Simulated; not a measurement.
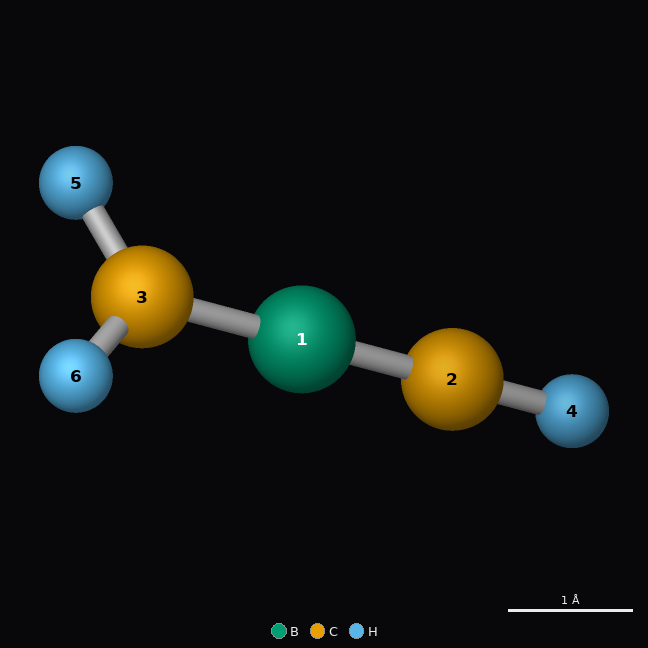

Atoms carry their numbers in the input. The geometry was computed by an optimisation with PBE-D4/def2-SVP. No frequency run is at hand to confirm it as a minimum.

Give these bond angles: C2–B1–C3, B1–C2–H4, B1–C3–H5, H5–C3–H6.

```json
{"angle": "C2–B1–C3", "degrees": "180.0"}
{"angle": "B1–C2–H4", "degrees": "180.0"}
{"angle": "B1–C3–H5", "degrees": "123.0"}
{"angle": "H5–C3–H6", "degrees": "113.9"}
```

Time and hardware: the calculation behind this (6 atoms in its input) took 4.7 s (wall time) on 2 threads of Intel Xeon Platinum 8259CL. The host was shared, so the time is rough. The program was a development build.
